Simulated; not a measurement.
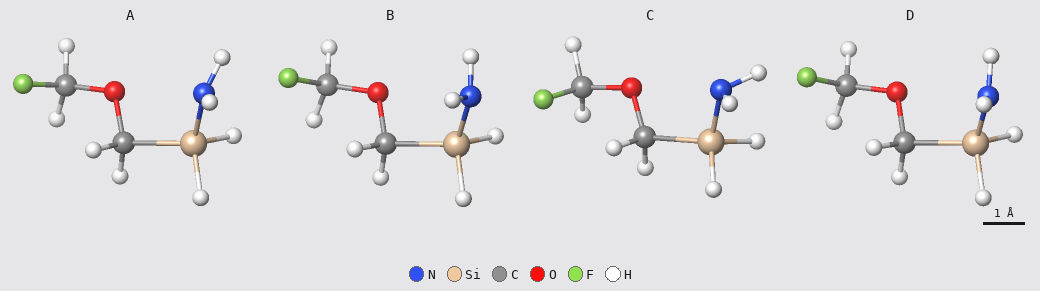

4 geometries from one relaxation of C2H8FNOSi, in shuffled order. The picture is a ball-and-stick view, seen from a free direction.

The run was meant to prepare an end point of a later path (inversion) calculation, from a guessed geometry; whether the relaxed structure still is that end point isn't judged here.

Level of theory: RKS BLYP/def2-SVP. (no spin polarisation; force threshold 0.015 eV/Å; at most 40 steps)

Order the frames from highest to lowest energy.

C, A, D, B. They are steps 0, 4, 7, 15, at +21.0 kcal/mol, +1.55 kcal/mol, +0.58 kcal/mol relative to the last. An H atom moves most after the best rigid fit: 0.80 Å. Largest moves by element: H 0.80 Å, F 0.57 Å, N 0.30 Å, Si 0.20 Å, O 0.20 Å, C 0.16 Å. Some distances before and after: N–Si 1.651 → 1.748 Å, H–Si 1.438 → 1.502 Å, C–F 1.343 → 1.401 Å, C–H 1.058 → 1.114 Å. Bond angles that change, for instance: Si–N–H 107.4° → 117.9°, Si–C–O 118.3° → 108.3°, Si–N–H 109.2° → 118.5°. Over 15 geometry steps the energy falls by 21.0 kcal/mol. Largest force component: 4.4 eV/Å at the start, 0.012 eV/Å at the end. Cost: 36 s on 2 threads of AMD EPYC 7R13 Processor (Zen 3) (shared host), peak memory 0.21 GiB.
